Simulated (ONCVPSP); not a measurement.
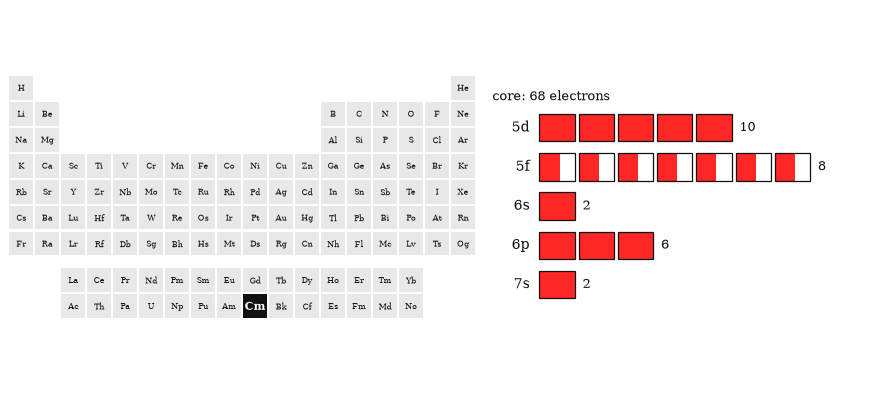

Left, the place of curium in the periodic table; right, the valence shells of the reference configuration: a box for each of the 2l + 1 orbitals, shaded by the share of the shell that is filled, with the electron count at the right.

Pseudopotential generation: Cm (part 1 of 2)

Curium (Cm, Z = 96), core [Xe] 4f14, reference valence 5d10 5f8 6s2 6p6 7s2, valence charge 28. Computed at this level: ONCV potential, PBEsol, fully relativistic, made with ONCVPSP 4.0.1.

## Input
```
# ATOM AND REFERENCE CONFIGURATION
# atsym  z   nc   nv     iexc    psfile
  Cm 96.00   12    5  -116133      upf
#
#   n    l    f
    1    0    2.00
    2    0    2.00
    2    1    6.00
    3    0    2.00
    3    1    6.00
    3    2   10.00
    4    0    2.00
    4    1    6.00
    4    2   10.00
    4    3   14.00
    5    0    2.00
    5    1    6.00
    5    2   10.00
    5    3    8.00
    6    0    2.00
    6    1    6.00
    7    0    2.00
#
# PSEUDOPOTENTIAL AND OPTIMIZATION
# lmax
    3
#
#   l,   rc,      ep,       ncon, nbas, qcut
    0    2.20    0.00    4    8    6.90
    1    1.70    0.00    5    9    4.70
    2    1.05    0.00    3    8   16.90
    3    1.25    0.00    5    9   13.80
#
# LOCAL POTENTIAL
# lloc, lpopt,  rc(5),   dvloc0
    4    5    1.00    0.00
#
# VANDERBILT-KLEINMAN-BYLANDER PROJECTORs
# l, nproj, debl
    0    2    2.60
    1    2    3.80
    2    2    0.70
    3    2    3.20
#
# MODEL CORE CHARGE
# icmod, fcfact, rcfact
    2    0.25    0.75
#
# LOG DERIVATIVE ANALYSIS
# epsh1, epsh2, depsh
   -6.00    5.00    0.04
#
# OUTPUT GRID
# rlmax, drl
    6.00    0.01
#
# TEST CONFIGURATIONS
# ncnf
    4
# nvcnf
#   n    l    f
    6
    5    2   10.00
    5    3    7.00
    6    0    2.00
    6    1    6.00
    7    0    2.00
    6    2    1.00
#
    6
    5    2   10.00
    5    3    7.00
    6    0    2.00
    6    1    6.00
    7    0    1.00
    6    2    1.00
#
    6
    5    2   10.00
    5    3    7.00
    6    0    2.00
    6    1    6.00
    7    0    0.00
    6    2    1.00
#
    7
    5    2   10.00
    5    3    7.00
    6    0    2.00
    6    1    6.00
    7    0    0.00
    6    2    1.00
    7    1    2.00
#
```

Run as:
```bash
oncvpspr.x < Cm.dat > Cm.out
```

## Output (extracts)
```
ONCVPSP  (Optimized Norm-Conservinng Vanderbilt PSeudopotential)
relativistic version 4.0.1

#   n    l    f        energy (Ha)
    1    0    2.00    -4.7258808D+03
    2    0    2.00    -8.9706193D+02
    2    1    6.00    -6.9159333D+02    -8.6586719D+02
    3    0    2.00    -2.2946195D+02
    3    1    6.00    -1.7473371D+02    -2.1534218D+02
    3    2   10.00    -1.4484763D+02    -1.5287384D+02
    4    0    2.00    -5.9858565D+01
    4    1    6.00    -4.2613621D+01    -5.3431539D+01
    4    2   10.00    -3.0579244D+01    -3.2536775D+01
    4    3   14.00    -1.6777266D+01    -1.7305812D+01
    5    0    2.00    -1.3502778D+01
    5    1    6.00    -8.2321948D+00    -1.0929606D+01
    5    2   10.00    -4.0909480D+00    -4.4919677D+00
    5    3    8.00    -8.9260335D-02    -1.3702981D-01
    6    0    2.00    -1.9267968D+00
    6    1    6.00    -7.6168527D-01    -1.1794981D+00
    7    0    2.00    -1.4535359D-01

Reference configufation results
  iterations    36
  all-electron total energy (Ha)   -3.13589857D+04

Begin loop to  construct optimized pseudo wave functions
and semi-local pseudopoentials for all angular momenta

Calculating optimized projector #   1

 for l=   0

    Fraction of norm inside rc  0.958296
    Optimizing pswf for qcut=   6.91 a_B^-1,  ecut=  23.85 Ha
    Residual kinetic energy error=  3.21D-08 Ha

    Energy error per electron        Cutoff
         Ha          eV             Ha
         0.01000     0.27211       10.84
         0.00100     0.02721       14.12
         0.00010     0.00272       16.83
         0.00001     0.00027       19.08

Calculating optimized projector #   2

 for l=   0

    Fraction of norm inside rc  0.063863
    Optimizing pswf for qcut=   6.91 a_B^-1,  ecut=  23.85 Ha
    Residual kinetic energy error=  2.07D-08 Ha

    Energy error per electron        Cutoff
         Ha          eV             Ha
         0.01000     0.27211        8.35
         0.00100     0.02721       12.68
         0.00010     0.00272       15.97
         0.00001     0.00027       18.73

   Wellstate for l =  1  n =  8 kap= -2
     eigenvalue =   3.0383
     asymptotic potential =   3.5383
     half-point radius =  3.1532

Calculating optimized projector #   1

 for l=   1

    Fraction of norm inside rc  0.483888
    Optimizing pswf for qcut=   4.71 a_B^-1,  ecut=  11.10 Ha
    Residual kinetic energy error=  6.97D-03 Ha

    Energy error per electron        Cutoff
         Ha          eV             Ha
         0.01000     0.27211       10.39
         0.00100     0.02721       35.96
         0.00010     0.00272       78.49
         0.00001     0.00027       90.67

Calculating optimized projector #   2

 for l=   1

    Fraction of norm inside rc  0.088006
    Optimizing pswf for qcut=   4.71 a_B^-1,  ecut=  11.10 Ha
    Residual kinetic energy error=  2.00D-02 Ha

    Energy error per electron        Cutoff
         Ha          eV             Ha
         0.01000     0.27211       12.42
         0.00100     0.02721       46.92
         0.00010     0.00272      109.30
         0.00001     0.00027      122.40

   Wellstate for l =  1  n =  8 kap=  1
     eigenvalue =   2.6205

Calculating optimized projector #   1

 for l=   1

    Fraction of norm inside rc  0.680069
    Optimizing pswf for qcut=   4.71 a_B^-1,  ecut=  11.10 Ha
    Residual kinetic energy error=  1.52D-02 Ha

    Energy error per electron        Cutoff
         Ha          eV             Ha
         0.01000     0.27211       13.08
         0.00100     0.02721       74.63
         0.00010     0.00272       90.01
         0.00001     0.00027       99.58

Calculating optimized projector #   2

 for l=   1

    Fraction of norm inside rc  0.099847
    Optimizing pswf for qcut=   4.71 a_B^-1,  ecut=  11.10 Ha
    Residual kinetic energy error=  2.86D-02 Ha

    Energy error per electron        Cutoff
         Ha          eV             Ha
         0.01000     0.27211       13.95
         0.00100     0.02721       42.15
         0.00010     0.00272       84.17
         0.00001     0.00027       97.23

WARNING wellstate: negative energy specified for n= 6 l=  2
WARNING scattering state with energy  0.25000000
WARNING will be used for the first projector

   Wellstate for l =  2  n =  6 kap= -3
     eigenvalue =   0.2500
     asymptotic potential =   0.7500
     half-point radius =  2.8546

Calculating optimized projector #   1

 for l=   2

    Fraction of norm inside rc  0.809503
    Optimizing pswf for qcut=  16.89 a_B^-1,  ecut= 142.67 Ha
    Residual kinetic energy error=  4.48D-08 Ha

    Energy error per electron        Cutoff
         Ha          eV             Ha
         0.01000     0.27211       56.10
         0.00100     0.02721       86.61
         0.00010     0.00272      104.05
         0.00001     0.00027      117.18

Calculating optimized projector #   2

 for l=   2

    Fraction of norm inside rc  0.048880
    Optimizing pswf for qcut=  16.89 a_B^-1,  ecut= 142.67 Ha
    Residual kinetic energy error=  5.80D-09 Ha

    Energy error per electron        Cutoff
         Ha          eV             Ha
         0.01000     0.27211       34.27
         0.00100     0.02721       67.37
         0.00010     0.00272       92.49
         0.00001     0.00027      109.34

   Wellstate for l =  2  n =  6 kap=  2
     eigenvalue =  -3.7920

Calculating optimized projector #   1

 for l=   2

    Fraction of norm inside rc  0.838687
    Optimizing pswf for qcut=  16.89 a_B^-1,  ecut= 142.67 Ha
    Residual kinetic energy error=  4.73D-08 Ha

    Energy error per electron        Cutoff
         Ha          eV             Ha
         0.01000     0.27211       43.41
         0.00100     0.02721       84.89
         0.00010     0.00272      103.30
         0.00001     0.00027      116.83

Calculating optimized projector #   2

 for l=   2

    Fraction of norm inside rc  0.049283
    Optimizing pswf for qcut=  16.89 a_B^-1,  ecut= 142.67 Ha
    Residual kinetic energy error=  7.34D-09 Ha

    Energy error per electron        Cutoff
         Ha          eV             Ha
         0.01000     0.27211       37.11
         0.00100     0.02721       50.76
         0.00010     0.00272       92.05
         0.00001     0.00027      109.69

   Wellstate for l =  3  n =  7 kap= -4
     eigenvalue =   3.1107
     asymptotic potential =   3.6107
     half-point radius =  3.1536

Calculating optimized projector #   1

 for l=   3

    Fraction of norm inside rc  0.552236
    Optimizing pswf for qcut=  13.80 a_B^-1,  ecut=  95.22 Ha
    Residual kinetic energy error=  3.24D-06 Ha

    Energy error per electron        Cutoff
         Ha          eV             Ha
         0.01000     0.27211       57.00
         0.00100     0.02721       70.07
         0.00010     0.00272       80.51
         0.00001     0.00027       89.48

Calculating optimized projector #   2

 for l=   3

    Fraction of norm inside rc  0.068096
    Optimizing pswf for qcut=  13.80 a_B^-1,  ecut=  95.22 Ha
    Residual kinetic energy error=  4.52D-06 Ha

    Energy error per electron        Cutoff
         Ha          eV             Ha
         0.01000     0.27211       53.83
         0.00100     0.02721       69.25
         0.00010     0.00272       81.55
         0.00001     0.00027       91.74

   Wellstate for l =  3  n =  7 kap=  3
     eigenvalue =   3.0630

Calculating optimized projector #   1

 for l=   3

    Fraction of norm inside rc  0.583375
    Optimizing pswf for qcut=  13.80 a_B^-1,  ecut=  95.22 Ha
    Residual kinetic energy error=  2.07D-06 Ha

    Energy error per electron        Cutoff
         Ha          eV             Ha
         0.01000     0.27211       58.26
         0.00100     0.02721       71.20
         0.00010     0.00272       81.27
         0.00001     0.00027       89.31

Calculating optimized projector #   2

 for l=   3

    Fraction of norm inside rc  0.067215
    Optimizing pswf for qcut=  13.80 a_B^-1,  ecut=  95.22 Ha
    Residual kinetic energy error=  4.99D-06 Ha

    Energy error per electron        Cutoff
         Ha          eV             Ha
         0.01000     0.27211       54.85
         0.00100     0.02721       70.06
         0.00010     0.00272       82.17
         0.00001     0.00027       92.31

Construct Vanderbilt / Kleinmman-Bylander projectors

B matrix Hermiticity error, ll=  0  kap= -1
   1   2    1.8301D-04

  Orthonormal projector coefficients  1.5984E+01  1.7816E+00

B matrix Hermiticity error, ll=  1  kap= -2
   1   2   -5.1747D-04

  Orthonormal projector coefficients  1.6239E+01  2.0758E+00

B matrix Hermiticity error, ll=  1  kap=  1
   1   2   -6.8459D-04

  Orthonormal projector coefficients  1.7926E+01  2.9672E+00

B matrix Hermiticity error, ll=  2  kap= -3
   1   2    1.2788D-03

  Orthonormal projector coefficients  9.7284E+00  7.0649E-01

B matrix Hermiticity error, ll=  2  kap=  2
   1   2    1.4535D-03

  Orthonormal projector coefficients  8.7418E+00  5.8099E-01

B matrix Hermiticity error, ll=  3  kap= -4
   1   2   -6.1524D-04

  Orthonormal projector coefficients -1.1004E+00  5.9638E-01

B matrix Hermiticity error, ll=  3  kap=  3
   1   2   -6.4288D-04

  Orthonormal projector coefficients  1.3183E+00 -1.1757E+00

 Orthonormal scalar projector coefficients, l =  1
  1.6447E+01  2.2616E+00  4.5078E-01  1.5528E-02

 Orthonormal spin-orbit projector coefficients, l =  1
 -4.4959E+00  2.2756E+00  6.5664E-01 -1.5501E-01

 Orthonormal scalar projector coefficients, l =  2
  9.3167E+00  6.6765E-01  5.6848E-03  1.8417E-05

 Orthonormal spin-orbit projector coefficients, l =  2
  5.7513E-01 -1.6786E-01  3.7637E-02 -7.9660E-05

 Orthonormal scalar projector coefficients, l =  3
 -1.1138E+00  8.8572E-01  6.8736E-03 -5.7260E-03

 Orthonormal spin-orbit projector coefficients, l =  3
 -2.4903E-01  7.9913E-02 -2.4476E-02  8.8570E-03

Model core correction analysis
  based on d2Exc/dn_idn_j

d2excae - all-electron derivatives

   -1.994978D-02   -1.140602D-02   -6.691695D-03   -3.604157D-03
   -4.780445D-04
   -1.140604D-02   -1.106447D-02   -1.107344D-02   -8.670288D-03
   -1.959413D-03
   -6.691673D-03   -1.107338D-02   -1.576943D-02   -1.251818D-02
   -9.673278D-04
   -3.604154D-03   -8.670236D-03   -1.251819D-02   -1.344753D-02
   -2.623375D-03
   -4.780454D-04   -1.958990D-03   -9.672714D-04   -2.622923D-03
   -2.297570D-02

d2excps - pseudofunction derivatives with no core correction

   -3.761341D-02   -1.949102D-02   -1.347635D-02   -5.852749D-03
   -1.005668D-03
   -1.949123D-02   -1.671028D-02   -1.650327D-02   -1.272333D-02
   -2.577488D-03
   -1.347644D-02   -1.650316D-02   -1.967112D-02   -1.655069D-02
   -1.187224D-03
   -5.852779D-03   -1.272315D-02   -1.655062D-02   -1.864497D-02
   -3.333606D-03
   -1.005682D-03   -2.576829D-03   -1.187099D-03   -3.332907D-03
   -2.566055D-02

rms 2nd derivative error    5.488186E-03

amplitude prefactor, scale prefactor
    3.3011    1.4910

d2excps - pseudofunction derivatives with core correction

   -2.638852D-02   -1.515617D-02   -1.117572D-02   -5.171360D-03
   -8.054219D-04
   -1.515621D-02   -1.480185D-02   -1.545617D-02   -1.240782D-02
   -2.483454D-03
   -1.117570D-02   -1.545605D-02   -1.906494D-02   -1.638831D-02
   -1.130440D-03
   -5.171354D-03   -1.240763D-02   -1.638823D-02   -1.862948D-02
   -3.314993D-03
   -8.054261D-04   -2.482794D-03   -1.130314D-03   -3.314294D-03
   -2.565560D-02

rms 2nd derivative error    3.296387E-03

Pseudoatom total energy -318.514229

Diagnostic tests using Vanderbilt-Kleinman-Bylander pseudopotentials
  relativistic with J = L +/- 1/2 projectors

   l  kap   rcore       rmatch      e in        delta e    norm test   slope test

   0  -1   2.2076235   2.2746517  -1.9267968   0.0000016   1.0001732   1.0001650
   0  -1   2.2076235   2.2746517  -0.1453536   0.0000016   1.0000281   1.0000227

   1  -2   1.7069148   1.7587404  -0.7616853  -0.0000089   1.0001270   1.0001724
   1   1   1.7069148   1.7587404  -1.1794981  -0.0000102   0.9999943   0.9999895
   1  -2   1.7069148   1.7587404   3.0383147   0.0000318   1.0004761   1.0004761
   1   1   1.7069148   1.7587404   2.8759130   0.0000917   1.0003735   1.0003735

   2  -3   1.0514180   1.0833413  -4.0909480  -0.0000264   1.0004002   1.0005118
   2   2   1.0514180   1.0833413  -4.4919677   0.0001200   1.0004302   1.0004619
   2  -3   1.0514180   1.0833413   0.2500000   0.0003005   1.0009400   1.0009400
   2   2   1.0514180   1.0833413   0.2063510   0.0005253   1.0009657   1.0009657

   3  -4   1.2505954   1.2885662  -0.0892603  -0.0000039   1.0002033   1.0002463
   3   3   1.2505954   1.2885662  -0.1370298   0.0001225   1.0002590   1.0001828
   3  -4   1.2505954   1.2885662   3.1107397   0.0001339   1.0005788   1.0005788
   3   3   1.2505954   1.2885662   3.0983895   0.0003039   1.0004953   1.0004953

Diagnostic tests using Vanderbilt-Kleinman-Bylander pseudopotentials
  relativistic with scalar and spin-orbit non-local projectors

   l  kap   rcore       rmatch      e in        delta e    norm test   slope test

   0  -1   2.2076235   2.2746517  -1.9267968   0.0000016   1.0001732   1.0001650
   0  -1   2.2076235   2.2746517  -0.1453536   0.0000016   1.0000281   1.0000227

   1  -2   1.7069148   1.7587404  -0.7616853  -0.0001964   1.0001097   0.9994689
   1   1   1.7069148   1.7587404  -1.1794981  -0.0002949   1.0000720   0.9997494
   1  -2   1.7069148   1.7587404   3.0383147  -0.0003941   1.0004519   1.0004519
   1   1   1.7069148   1.7587404   2.8759130  -0.0001240   1.0003310   1.0003310

   2  -3   1.0514180   1.0833413  -4.0909480  -0.0010920   1.0003829   1.0002479
   2   2   1.0514180   1.0833413  -4.4919677  -0.0009098   1.0004002   1.0002268
   2  -3   1.0514180   1.0833413   0.2500000  -0.0000307   1.0008352   1.0008352
   2   2   1.0514180   1.0833413   0.2063510   0.0003704   1.0008880   1.0008880

   3  -4   1.2505954   1.2885662  -0.0892603  -0.0000039   1.0002033   1.0002463
   3   3   1.2505954   1.2885662  -0.1370298   0.0001225   1.0002590   1.0001828
   3  -4   1.2505954   1.2885662   3.1107397   0.0001339   1.0005788   1.0005788
   3   3   1.2505954   1.2885662   3.0983895   0.0003039   1.0004953   1.0004953

Ghost test for J = L + 1/2

 Testing for bound ghosts
   n   l    E NL Schr. Eq   E Basis Diag.   E Cutoff

       0                      -15.489205     54.35  WARNING - GHOST(-)
   1   0       -1.926795       -1.926793     54.35
   2   0       -0.145352       -0.118985     54.35

       1                       -3.052115    135.63  WARNING - GHOST(-)
   2   1       -0.761694       -0.760644    135.63

   3   2       -4.090974       -4.090932    312.87

   4   3       -0.089264       -0.076833    315.34

 Testing for highly-localized positive-energy ghosts
       l    <radius>/rc     E Basis Diag.   E Cutoff

Ghost test for J = L - 1/2

 Testing for bound ghosts
   n   l    E NL Schr. Eq   E Basis Diag.   E Cutoff

       0                      -15.489205     54.35  WARNING - GHOST(-)
   1   0       -1.926795       -1.926793     54.35
   2   0       -0.145352       -0.118985     54.35

   2   1       -1.179508       -1.179389    135.63

   3   2       -4.491848       -4.491818    312.87

   4   3       -0.136907       -0.127215    315.34

 Testing for highly-localized positive-energy ghosts
       l    <radius>/rc     E Basis Diag.   E Cutoff

       1        0.248170       -0.330413    135.63  WARNING - GHOST(+)

Test configuration 0

   n   l kap    f        eae           eps        diff
   1   0  -1  2.0000-4725.88082332
   2   0  -1  2.0000 -897.06192838
   2   1  -2  4.0000 -691.59333030
   2   1   1  2.0000 -865.86719082
   3   0  -1  2.0000 -229.46195466
   3   1  -2  4.0000 -174.73370650
   3   1   1  2.0000 -215.34218302
   3   2  -3  6.0000 -144.84763415
   3   2   2  4.0000 -152.87384036
   4   0  -1  2.0000  -59.85856537
   4   1  -2  4.0000  -42.61362121
   4   1   1  2.0000  -53.43153898
   4   2  -3  6.0000  -30.57924368
   4   2   2  4.0000  -32.53677528
   4   3  -4  8.0000  -16.77726581
   4   3   3  6.0000  -17.30581209
   5   0  -1  2.0000  -13.50277804
   5   1  -2  4.0000   -8.23219481
   5   1   1  2.0000  -10.92960634
   5   2  -3  6.0000   -4.09094796   -4.09097441   -2.64E-05
   5   2   2  4.0000   -4.49196774   -4.49184776    1.20E-04
   5   3  -4  4.5714   -0.08926034   -0.08926427   -3.93E-06
   5   3   3  3.4286   -0.13702981   -0.13690731    1.23E-04
   6   0  -1  2.0000   -1.92679677   -1.92679519    1.58E-06
   6   1  -2  4.0000   -0.76168527   -0.76169414   -8.87E-06
   6   1   1  2.0000   -1.17949813   -1.17950836   -1.02E-05
   7   0  -1  2.0000   -0.14535359   -0.14535201    1.57E-06

    Total energies and differences
      AE_ref= -3.13589857E+04  AE_tst= -3.13589857E+04  dif=  0.00E+00
      PS_ref= -3.18514229E+02  PS_tst= -3.18514229E+02  dif=  1.48E-12
      PSP excitation error= -1.48E-12

Test configuration 1

   n   l kap    f        eae           eps        diff
   1   0  -1  2.0000-4726.04625795
   2   0  -1  2.0000 -897.23591617
   2   1  -2  4.0000 -691.76740675
   2   1   1  2.0000 -866.03907662
   3   0  -1  2.0000 -229.64652954
   3   1  -2  4.0000 -174.91848052
   3   1   1  2.0000 -215.52610354
   3   2  -3  6.0000 -145.03188591
   3   2   2  4.0000 -153.05767748
   4   0  -1  2.0000  -60.04198616
   4   1  -2  4.0000  -42.79663679
   4   1   1  2.0000  -53.61492496
   4   2  -3  6.0000  -30.76230495
   4   2   2  4.0000  -32.71989262
   4   3  -4  8.0000  -16.96141536
   4   3   3  6.0000  -17.49002331
   5   0  -1  2.0000  -13.68391157
   5   1  -2  4.0000   -8.40903108
   5   1   1  2.0000  -11.10985644
   5   2  -3  6.0000   -4.26090432   -4.26178677   -8.82E-04
   5   2   2  4.0000   -4.66380129   -4.66465164   -8.50E-04
   5   3  -4  4.0000   -0.22160035   -0.22160129   -9.37E-07
   5   3   3  3.0000   -0.27288113   -0.27277377    1.07E-04
   6   0  -1  2.0000   -2.04960744   -2.05195292   -2.35E-03
   6   1  -2  4.0000   -0.85127078   -0.85010063    1.17E-03
   6   1   1  2.0000   -1.28887455   -1.28873144    1.43E-04
   7   0  -1  2.0000   -0.16781358   -0.16791680   -1.03E-04
   6   2  -3  0.6000   -0.06723210   -0.06718721    4.49E-05
   6   2   2  0.4000   -0.08838636   -0.08828631    1.00E-04

    Total energies and differences
      AE_ref= -3.13589857E+04  AE_tst= -3.13588678E+04  dif=  1.18E-01
      PS_ref= -3.18514229E+02  PS_tst= -3.18396351E+02  dif=  1.18E-01
      PSP excitation error=  3.41E-05

Test configuration 2

psatom_r: WARNING lschvkbb convergence error n,l,kap,iter=   4   3  -4
```

(Continued in part 2.) Outcome of the run: generated, with a ghost state.

Time and hardware: the ONCVPSP run behind this took 14 s of wall time on one thread (processor not recorded).
